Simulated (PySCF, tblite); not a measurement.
# C₇H₁₃BGe: geometry, infrared bands and NMR shifts

Wanted: the infrared bands and NMR shifts of C₇H₁₃BGe (`C#[C][Ge@@H]([CH2]C=C)[B](C)C`), by calculation.

Programs: tblite 0.8.0 and PySCF 2.14.0, with density-fitted response routines of our own. Each step states its level of theory. These are calculated values for one molecule in the gas phase, unless marked as measured. Atoms are numbered from 0 throughout.

## Step 1: The starting structure

22 atoms, charge 0, multiplicity 1; geometry from: force field or distance geometry start.

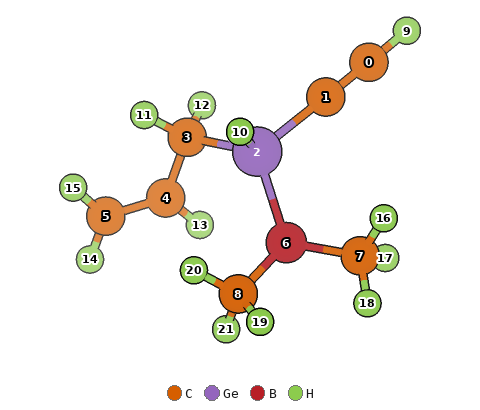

The starting geometry (carbon orange, germanium purple, boron red, hydrogen green), atoms numbered.

## Step 2: Geometry optimisation with GFN2-xTB

Job settings and geometry (Å):

```
{"job": {"kind": "relax", "xc": "GFN2-xTB", "basis": "xTB"}, "charge": 0, "multiplicity": 1}
C     -0.230600     3.747000    -0.950800
C     -0.233800     2.676800    -0.400500
Ge    -0.232400     0.988100     0.500100
C     -1.978200     0.172300     0.210000
C     -1.859500    -1.193000    -0.386200
C     -2.353900    -2.217500     0.293400
B      1.265000    -0.155900    -0.187900
C      2.533400     0.580700    -0.799600
C      1.542400    -1.522400     0.586000
H     -0.241500     4.706200    -1.431400
H      0.027200     1.305000     1.990200
H     -2.583100     0.071700     1.153500
H     -2.568000     0.773300    -0.478100
H     -1.378900    -1.298400    -1.369600
H     -2.274900    -3.198900    -0.130100
H     -2.822000    -2.065400     1.283900
H      2.694800     1.582000    -0.372100
H      2.393000     0.718000    -1.914600
H      3.452200    -0.045600    -0.667400
H      2.592800    -1.596600     0.947600
H      0.841600    -1.634900     1.445800
H      1.404000    -2.372900    -0.124700
```

On the command line:

```sh
OMP_NUM_THREADS=1 python probes_run.py task.json out
```

This one command runs all jobs of the session in turn.

Standard output:

```text
step      E/eV     max force
  0    -669.64128    1.727
  1    -669.81155    1.352
  2    -669.85681    4.121
  3    -669.94756    1.631
  4    -669.98151    0.549
  5    -670.00640    0.349
  6    -670.03440    0.861
  7    -670.05289    0.490
  8    -670.07621    0.420
  9    -670.09591    0.406
 10    -670.11290    0.381
 11    -670.12349    0.194
 12    -670.13176    0.263
 13    -670.13942    0.290
 14    -670.14626    0.231
 15    -670.15191    0.206
 16    -670.15626    0.130
 17    -670.15933    0.145
 18    -670.16161    0.116
 19    -670.16358    0.134
 20    -670.16556    0.110
 21    -670.16754    0.120
 22    -670.16933    0.096
 23    -670.17091    0.144
 24    -670.17249    0.142
 25    -670.17397    0.099
 26    -670.17509    0.072
 27    -670.17594    0.069
 28    -670.17672    0.082
 29    -670.17754    0.096
 30    -670.17833    0.083
 31    -670.17906    0.093
 32    -670.17981    0.116
 33    -670.18056    0.105
 34    -670.18116    0.062
 35    -670.18152    0.052
 36    -670.18177    0.045
 37    -670.18203    0.056
 38    -670.18234    0.062
 39    -670.18262    0.043
 40    -670.18285    0.041
 41    -670.18306    0.039
 42    -670.18330    0.060
 43    -670.18359    0.060
 44    -670.18396    0.069
 45    -670.18441    0.075
 46    -670.18496    0.087
 47    -670.18559    0.076
 48    -670.18620    0.084
 49    -670.18670    0.074
 50    -670.18706    0.045
 51    -670.18736    0.048
 52    -670.18769    0.058
 53    -670.18810    0.071
 54    -670.18860    0.070
 55    -670.18908    0.053
 56    -670.18945    0.042
 57    -670.18974    0.045
 58    -670.19000    0.044
 59    -670.19025    0.036
 60    -670.19043    0.029
 61    -670.19053    0.029
 62    -670.19061    0.028
 63    -670.19071    0.032
 64    -670.19082    0.041
 65    -670.19092    0.031
 66    -670.19102    0.025
 67    -670.19114    0.026
 68    -670.19132    0.039
 69    -670.19159    0.057
 70    -670.19194    0.070
 71    -670.19235    0.061
 72    -670.19278    0.054
 73    -670.19324    0.067
 74    -670.19382    0.071
 75    -670.19455    0.089
 76    -670.19537    0.078
 77    -670.19587    0.076
 78    -670.19635    0.054
 79    -670.19685    0.042
 80    -670.19737    0.038
 81    -670.19790    0.050
 82    -670.19855    0.058
 83    -670.19901    0.048
 84    -670.19928    0.034
 85    -670.19943    0.029
 86    -670.19958    0.033
 87    -670.19973    0.032
 88    -670.19986    0.025
 89    -670.20002    0.030
 90    -670.20013    0.028
 91    -670.20034    0.027
 92    -670.20053    0.022
 93    -670.20070    0.031
 94    -670.20085    0.038
 95    -670.20101    0.036
 96    -670.20119    0.042
 97    -670.20139    0.036
 98    -670.20166    0.048
 99    -670.20197    0.040
100    -670.20226    0.032
101    -670.20245    0.031
102    -670.20262    0.031
103    -670.20284    0.035
104    -670.20314    0.039
105    -670.20351    0.041
106    -670.20387    0.109
107    -670.20424    0.067
108    -670.20473    0.049
109    -670.20560    0.077
110    -670.20593    0.043
111    -670.20598    0.097
112    -670.20632    0.072
113    -670.20653    0.055
114    -670.20677    0.045
115    -670.20715    0.052
116    -670.20738    0.042
117    -670.20778    0.047
118    -670.20821    0.048
119    -670.20866    0.049
120    -670.20890    0.034
121    -670.20896    0.059
122    -670.20920    0.027
123    -670.20932    0.019
124    -670.20958    0.034
125    -670.20983    0.037
126    -670.21015    0.051
127    -670.21040    0.031
128    -670.21061    0.026
129    -670.21075    0.025
130    -670.21091    0.025
131    -670.21105    0.027
132    -670.21116    0.024
133    -670.21124    0.016
134    -670.21130    0.016
135    -670.21138    0.015
136    -670.21146    0.017
137    -670.21153    0.019
138    -670.21158    0.020
139    -670.21162    0.020
140    -670.21166    0.018
141    -670.21173    0.015
142    -670.21183    0.014
143    -670.21192    0.018
144    -670.21200    0.022
145    -670.21208    0.022
146    -670.21217    0.022
147    -670.21228    0.023
148    -670.21244    0.026
149    -670.21262    0.028
150    -670.21286    0.067
151    -670.21315    0.045
152    -670.21376    0.043
153    -670.21405    0.054
154    -670.21462    0.065
155    -670.21503    0.046
156    -670.21541    0.059
157    -670.21580    0.045
158    -670.21608    0.034
159    -670.21638    0.039
160    -670.21658    0.034
161    -670.21683    0.035
162    -670.21702    0.024
163    -670.21713    0.032
164    -670.21724    0.021
165    -670.21731    0.016
166    -670.21740    0.017
167    -670.21744    0.013
168    -670.21753    0.024
169    -670.21763    0.022
170    -670.21776    0.023
171    -670.21788    0.020
172    -670.21800    0.025
173    -670.21814    0.025
174    -670.21830    0.034
175    -670.21852    0.039
176    -670.21869    0.055
177    -670.21893    0.044
178    -670.21915    0.030
179    -670.21951    0.034
180    -670.21974    0.035
181    -670.22022    0.048
182    -670.22083    0.060
183    -670.22128    0.063
184    -670.22202    0.064
185    -670.22264    0.052
186    -670.22346    0.088
187    -670.22368    0.082
188    -670.22431    0.036
189    -670.22461    0.075
190    -670.22524    0.045
191    -670.22596    0.049
192    -670.22680    0.071
193    -670.22729    0.055
194    -670.22798    0.055
195    -670.22871    0.081
196    -670.22920    0.077
197    -670.22993    0.288
198    -670.23082    0.082
199    -670.23144    0.058
200    -670.23194    0.072
201    -670.23266    0.049
202    -670.23320    0.057
203    -670.23389    0.062
204    -670.23436    0.047
205    -670.23479    0.041
206    -670.23508    0.039
207    -670.23521    0.040
208    -670.23543    0.030
209    -670.23558    0.023
210    -670.23571    0.024
211    -670.23578    0.021
212    -670.23586    0.020
213    -670.23595    0.021
214    -670.23602    0.024
215    -670.23607    0.018
216    -670.23610    0.018
217    -670.23613    0.016
218    -670.23615    0.015
219    -670.23617    0.014
220    -670.23620    0.012
221    -670.23624    0.014
222    -670.23631    0.015
223    -670.23639    0.019
224    -670.23648    0.026
225    -670.23658    0.029
226    -670.23672    0.031
227    -670.23688    0.027
228    -670.23702    0.029
229    -670.23712    0.024
230    -670.23721    0.030
231    -670.23729    0.022
232    -670.23744    0.032
233    -670.23757    0.036
234    -670.23782    0.034
235    -670.23808    0.042
236    -670.23819    0.071
237    -670.23851    0.037
238    -670.23866    0.025
239    -670.23884    0.021
240    -670.23888    0.016
241    -670.23894    0.016
242    -670.23897    0.011
243    -670.23900    0.015
244    -670.23903    0.011
245    -670.23906    0.009
```

The steps of the relaxation: (not every step is listed)

```csv
step,energy from step 0 (eV),largest force (eV/Å)
0,0.0000,1.7271
1,-0.1703,1.3524
2,-0.2155,4.1214
3,-0.3063,1.6314
4,-0.3402,0.5486
5,-0.3651,0.3489
6,-0.3931,0.8615
7,-0.4116,0.4900
8,-0.4349,0.4196
31,-0.5378,0.0932
54,-0.5473,0.0697
77,-0.5546,0.0755
100,-0.5610,0.0324
123,-0.5680,0.0193
146,-0.5709,0.0220
169,-0.5763,0.0217
192,-0.5855,0.0711
215,-0.5948,0.0185
238,-0.5974,0.0248
240,-0.5976,0.0158
241,-0.5977,0.0164
242,-0.5977,0.0114
243,-0.5977,0.0152
244,-0.5977,0.0111
245,-0.5978,0.0088
```

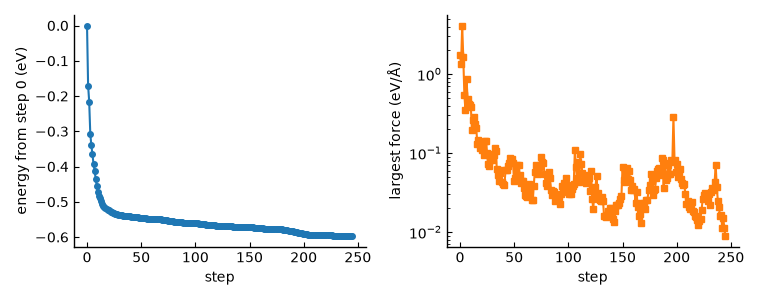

Energy and force, step by step.

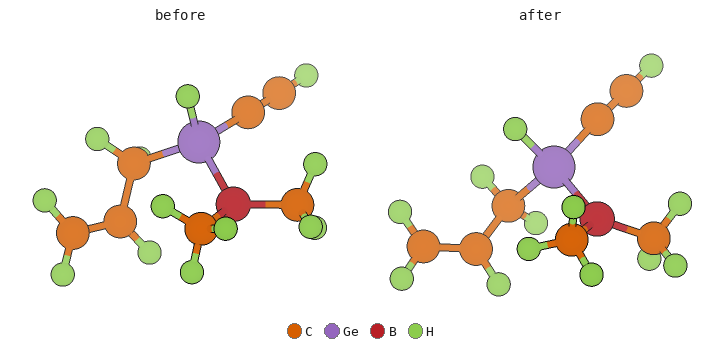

Before and after, at one scale.

Distances of close pairs at the start and the end, largest changes first:

```csv
bond,before (Å),after (Å),change (Å)
Ge2–C3,1.949,2.015,+0.066
C7–H17,1.132,1.092,-0.040
C3–H11,1.125,1.089,-0.036
C7–H18,1.120,1.088,-0.032
Ge2–B6,2.006,2.037,+0.031
B6–C8,1.595,1.565,-0.029
C5–H15,1.106,1.078,-0.028
Ge2–H10,1.545,1.519,-0.027
```

The end geometry stands in the next job.

## Step 3: Harmonic vibrations with GFN2-xTB

Job settings and geometry (Å):

```
{"job": {"kind": "ir", "xc": "GFN2-xTB", "basis": "xTB"}, "charge": 0, "multiplicity": 1}
C     -0.257307     3.873179    -0.162888
C     -0.266030     2.709402     0.142515
Ge    -0.232793     0.839464     0.551624
C     -1.801184     0.094969    -0.471473
C     -1.833783    -1.382192    -0.377886
C     -2.687011    -2.072899     0.358949
B      1.516170    -0.084884     0.064091
C      2.332068     0.453685    -1.158502
C      1.965396    -1.335282     0.891926
H     -0.258887     4.895575    -0.416976
H     -0.655602     0.791767     2.009607
H     -2.719462     0.532135    -0.081566
H     -1.685507     0.408077    -1.510750
H     -1.072345    -1.901643    -0.949806
H     -2.660406    -3.148508     0.408893
H     -3.453147    -1.582922     0.937530
H      2.557063     1.514264    -1.034368
H      1.717095     0.400776    -2.059692
H      3.263753    -0.069132    -1.364810
H      2.753452    -1.931739     0.436453
H      2.340145    -0.991144     1.858500
H      1.127911    -1.993561     1.126208
```

Standard output:

```text
mode    cm-1     km/mol
  1      22.1      0.03
  2      28.9      0.41
  3      42.7      1.73
  4      53.6      0.05
  5      64.1      0.56
  6      70.8      3.26
  7      83.4      0.14
  8      96.7      0.48
  9     189.9      0.84
 10     203.7      2.18
 11     236.5      0.21
 12     269.5     12.00
 13     281.8     16.72
 14     324.0      1.83
 15     398.4     15.35
 16     441.0      3.87
 17     498.9     34.47
 18     509.6     34.39
 19     600.2     55.91
 20     651.5     47.70
 21     661.5      0.34
 22     669.3     32.98
 23     682.3     10.52
 24     695.5    137.99
 25     795.0     74.85
 26     804.2      4.63
 27     847.1     87.82
 28     877.5     15.77
 29     879.5     12.45
 30     951.2     13.83
 31    1014.8      7.95
 32    1046.7     13.18
 33    1073.2    112.23
 34    1142.3     89.42
 35    1150.2     59.29
 36    1183.6     10.35
 37    1298.5      4.37
 38    1375.5     68.69
 39    1382.8      9.93
 40    1410.0      6.24
 41    1451.0      0.65
 42    1467.6      1.01
 43    1471.6      5.03
 44    1477.5      3.70
 45    1482.7      1.23
 46    1705.4     34.54
 47    1882.1    534.36
 48    2179.5      7.98
 49    2948.5     37.52
 50    2970.8      8.04
 51    2973.8     25.18
 52    2983.4     25.25
 53    2995.8     12.87
 54    2997.9     17.78
 55    3020.8     59.01
 56    3021.4      6.44
 57    3025.7     88.25
 58    3094.5     24.91
 59    3120.0     60.35
 60    3337.2      2.06
```

Which atoms move in the most intense modes:

```csv
cm⁻¹,km/mol,atoms
696,138.0,"H10 48 %, H9 40 %"
795,74.8,"C3 25 %, H12 25 %, H11 22 %, H10 16 %"
847,87.8,"B6 23 %, H17 19 %, H20 16 %"
1073,112.2,"B6 43 %, H18 13 %, H19 13 %, C8 11 %"
1142,89.4,"B6 65 %, C8 10 %, C7 10 %"
1376,68.7,"H20 18 %, H21 17 %, H16 15 %, H17 15 %"
1882,534.4,H10 99 %
3026,88.2,"H18 64 %, H19 28 %"
```

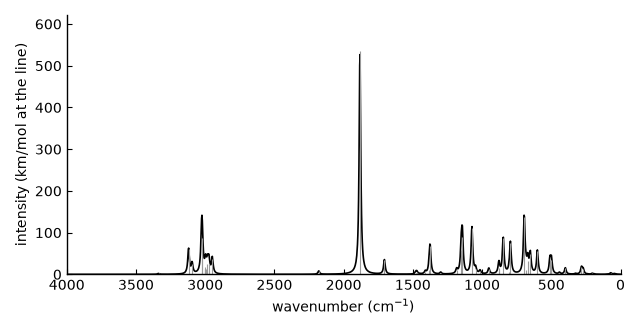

The infrared spectrum from these modes, unscaled. Lines are broadened to a width of 14 cm⁻¹ (Lorentzian).

## Step 4: NMR shieldings: PBE0/pcSseg-1

The job, as its differences from that of step 3:

```diff
@@ -1,2 +1,2 @@
-{"job": {"kind": "ir", "xc": "GFN2-xTB", "basis": "xTB"}, "charge": 0, "multiplicity": 1}
+{"job": {"kind": "nmr", "xc": "PBE0", "basis": "pcSseg-1"}, "charge": 0, "multiplicity": 1}
 C     -0.257307     3.873179    -0.162888
```

Level: GIAO PBE0/pcSseg-1 NMR shielding, non-relativistic, gas phase.

Standard output:

```text
coarse grid: 80992 points
cycle   1  E = -2375.3029242548  dE =  1.248e-01  |g| = 1.036e+00  |ddm| = 4.378e+00
cycle   2  E = -2375.2685783553  dE =  3.435e-02  |g| = 1.082e+00  |ddm| = 1.471e+00
cycle   3  E = -2375.4377725524  dE = -1.692e-01  |g| = 9.091e-02  |ddm| = 8.559e-01
cycle   4  E = -2375.4386338685  dE = -8.613e-04  |g| = 4.572e-02  |ddm| = 1.058e-01
cycle   5  E = -2375.4390649095  dE = -4.310e-04  |g| = 1.713e-02  |ddm| = 4.021e-02
cycle   6  E = -2375.4391373720  dE = -7.246e-05  |g| = 4.118e-03  |ddm| = 1.676e-02
cycle   7  E = -2375.4391412832  dE = -3.911e-06  |g| = 1.243e-03  |ddm| = 3.944e-03
final grid: 172544 points
cycle   8  E = -2375.4390949479  dE =  4.234e-07  |g| = 1.875e-03  |ddm| = 4.017e-03
cycle   9  E = -2375.4390932666  dE =  1.681e-06  |g| = 3.170e-03  |ddm| = 3.870e-03
cycle  10  E = -2375.4390958233  dE = -2.557e-06  |g| = 2.857e-04  |ddm| = 2.496e-03
cycle  11  E = -2375.4390958439  dE = -2.061e-08  |g| = 6.887e-05  |ddm| = 2.940e-04
cycle  12  E = -2375.4390958450  dE = -1.079e-09  |g| = 1.791e-05  |ddm| = 5.685e-05
cycle  13  E = -2375.4390958451  dE = -7.503e-11  |g| = 2.208e-06  |ddm| = 1.669e-05
converged SCF energy = -2375.4390958451

GIAO shielding tensors (ppm)
atom      isotropic    diamagn.    paramagn.     s11        s22        s33       span
  0 C       85.015     261.339    -176.324     -0.202      2.239    253.007    253.209
  1 C       96.104     268.836    -172.732     -2.776     -1.989    293.078    295.854
  2 Ge    1542.602    2756.589   -1213.988   1488.256   1531.009   1608.540    120.284
  3 C      155.703     251.053     -95.350    130.020    155.078    182.012     51.992
  4 C       41.927     257.393    -215.467    -81.266     46.885    160.161    241.427
  5 C       68.441     252.457    -184.016    -43.182     91.831    156.673    199.855
  6 B       -8.504     190.462    -198.966    -76.765    -72.741    123.994    200.759
  7 C      163.017     253.378     -90.361    133.483    175.790    179.777     46.294
  8 C      161.388     254.021     -92.633    131.953    171.610    180.601     48.648
  9 H       29.977      34.127      -4.151     24.402     24.793     40.735     16.333
 10 H       27.519      30.287      -2.768     21.252     23.220     38.085     16.833
 11 H       29.295      31.905      -2.610     25.051     28.432     34.402      9.351
 12 H       29.557      31.712      -2.154     25.417     28.851     34.404      8.988
 13 H       25.923      33.344      -7.421     23.139     24.739     29.891      6.751
 14 H       26.640      29.131      -2.491     23.281     25.552     31.088      7.807
 15 H       26.387      30.597      -4.210     22.698     25.459     31.004      8.306
 16 H       29.664      30.459      -0.795     24.593     30.509     33.888      9.295
 17 H       30.099      31.970      -1.871     25.996     30.429     33.872      7.876
 18 H       30.012      29.835       0.177     26.387     28.468     35.181      8.795
 19 H       29.969      30.257      -0.288     26.476     28.457     34.975      8.499
 20 H       30.475      29.756       0.719     26.341     29.400     35.685      9.343
 21 H       29.932      32.567      -2.635     25.706     30.437     33.653      7.947
```

Wall time 67 s (1 thread of Arm Neoverse V1, shared host); peak memory 1.1 GiB.

The references, computed at this level on geometries of the same kind, shield at (ppm): 1H TMS 31.72, 13C TMS 186.9, 11B BF3·OEt2 100.1, 73Ge GeMe4 1331. Their shielding less the atom's gives the shift. The references are single molecules in the gas phase. Atoms listed in one row are averaged.

```csv
atoms,environment,σ (ppm),δ (ppm)
C4,alkene CH,41.9,145.0
C5,terminal =CH2 carbon,68.4,118.5
C0,terminal alkyne carbon,85.0,101.9
C1,alkyne carbon,96.1,90.8
C3,allylic sp3 CH2 bonded to Ge,155.7,31.2
"C7, C8",methyl carbon bonded to B,162.2,24.7
H13,hydrogen on an alkene CH,25.92,5.79
H15,hydrogen on a terminal =CH2 carbon,26.39,5.33
H14,hydrogen on a terminal =CH2 carbon,26.64,5.08
H10,"hydrogen on a germanium bonded to 2 C, B",27.52,4.20
H11,hydrogen on an allylic sp3 CH2 bonded to Ge,29.29,2.42
H12,hydrogen on an allylic sp3 CH2 bonded to Ge,29.56,2.16
H9,hydrogen on a terminal alkyne carbon,29.98,1.74
"H16, H17, H18, H19, H20, H21",hydrogen on a methyl carbon bonded to B,30.03,1.69
Ge2,"germanium bonded to 2 C, B, H",1543,-212
B6,"boron bonded to 2 C, Ge",-8.5,108.6
```

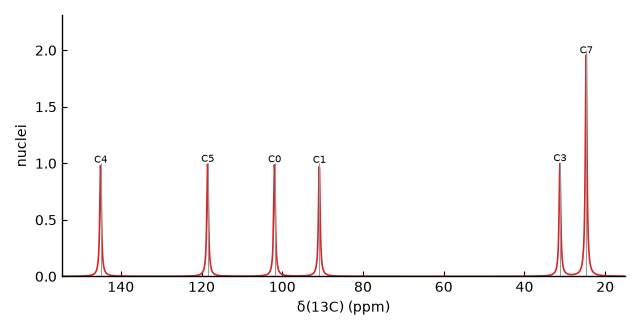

13C lines at the computed shifts, without couplings. Lines are broadened to a width of 0.48 ppm (Lorentzian).

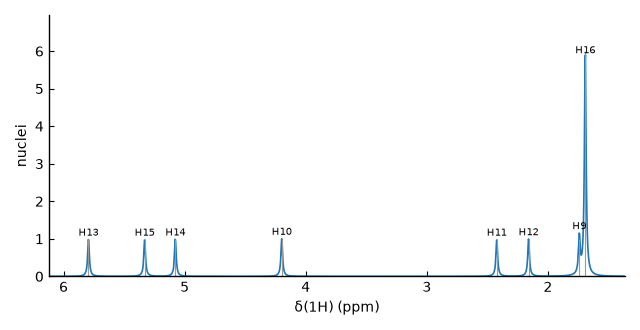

1H lines at the computed shifts, without couplings. Lines are broadened to a width of 0.02 ppm (Lorentzian).

The run also stored atomic charges by several schemes (e):

```csv
atoms,Mulliken,IAO,Hirshfeld,ESP fit
C0,-0.35,-0.22,-0.11,-0.35
C1,-0.14,-0.29,-0.16,-0.19
Ge2,0.55,0.64,0.31,0.23
C3,-0.40,-0.48,-0.14,-0.24
C4,-0.25,-0.13,-0.04,-0.10
C5,-0.15,-0.34,-0.12,-0.52
B6,0.21,0.13,0.15,0.56
"C7, C8",-0.50,-0.57,-0.20,-0.63
```

ESP fit charges:

C0 -0.35; C1 -0.19; Ge2 0.23; C3 -0.24; C4 -0.10; C5 -0.52; B6 0.56; C7 -0.60; C8 -0.67; H9 0.29; H10 -0.07; H11 0.14; H12 0.10; H13 0.14; H14 0.20; H15 0.21; H16 0.14; H17 0.14; H18 0.13; H19 0.16; H20 0.15; H21 0.15

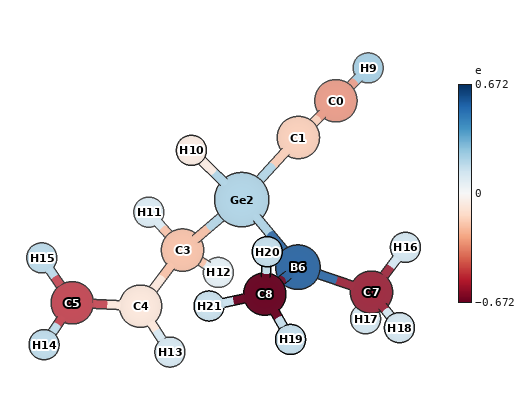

ESP fit charges, as colours on the atoms.

Mayer bond orders: C0–C1 2.69, C1–Ge2 0.78, Ge2–C3 0.92, C3–C4 1.04, C4–C5 1.96, Ge2–B6 0.94, B6–C7 1.07, B6–C8 1.07.

## Step 5: What came out

| quantity | value |
| --- | --- |
| strongest single infrared mode (GFN2-xTB) | 1882 cm⁻¹, 534 km/mol |
| zero-point energy (GFN2-xTB) | 106.7 kcal/mol |
| 13C shifts against TMS (PBE0/pcSseg-1, means over atoms taken as alike) | 145.0, 118.5, 101.9, 90.8, 31.2, 24.7 ppm |
| 1H shifts against TMS (PBE0/pcSseg-1, means over atoms taken as alike) | 5.79, 5.33, 5.08, 4.20, 2.42, 2.16, 1.74, 1.69 ppm |
| 73Ge shifts against GeMe4 (PBE0/pcSseg-1) | -212 ppm |
| 11B shifts against BF3·OEt2 (PBE0/pcSseg-1) | 108.6 ppm |

In words: The optimisation took 245 steps and gained 0.598 eV; among the close pairs (by a distance rule), Ge2–C3 changed most, from 1.949 to 2.015 Å. All 60 modes are real, so the xTB geometry is a minimum. The strongest single mode, at 1882 cm⁻¹, moves mainly H10. Unscaled tight-binding wavenumbers are off by several per cent, some by more. Its intensities can rank the bands wrongly. C4 (alkene CH) lies farthest downfield among carbon, at 145.0 ppm; the olefinic region. H13 (hydrogen on an alkene CH) lies farthest downfield among hydrogen, at 5.79 ppm; attached to an sp2 carbon and in the plane of the double bond. At PBE0/pcSseg-1: The largest span, 296 ppm, is at C1, where the paramagnetic term is -173 ppm. Spin-orbit coupling is left out, which matters for shieldings and couplings at and beside the heavy atoms.
